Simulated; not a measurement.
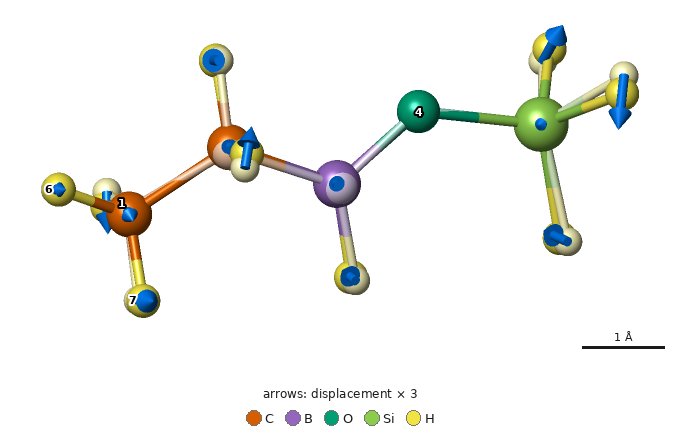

A relaxation of C₂H₉BOSi. The starting structure is drawn faded, the final one solid; blue arrows show the displacements, magnified 3 times. The two geometries are superimposed by the best rigid fit.

Style: ball-and-stick. Shown at a tilt.

The start comes from PBE-D4/def2-SVP.

These are results of RKS PBE0-D4/def2-TZVP, not measurements. Settings: force threshold 0.005 eV/Å; at most 150 steps.

**Atoms of which element are displaced furthest, and by how much?**

Hydrogen: up to 0.26 Å, against 0.08 Å for carbon.

**What did the optimiser do to the structure, and how much energy did it gain?**

Over 17 accepted moves (18 points after the start) the energy falls by 7.12 kJ/mol. Largest force component: 0.83 eV/Å at the start, 0.004 eV/Å at the end. The line search rejected the trial step at point 3 of the run, counted from 0. The atom that moves furthest after the best rigid fit is an H atom (0.26 Å). By element the largest moves are H 0.26 Å, C 0.08 Å, B 0.07 Å, Si 0.04 Å, O 0.02 Å. Among the contacts that change: O–Si 1.697 → 1.652 Å, B–H 1.231 → 1.209 Å, H–Si 1.505 → 1.486 Å, C–H 1.120 → 1.102 Å. The run took roughly 5 core-minutes on a shared host.
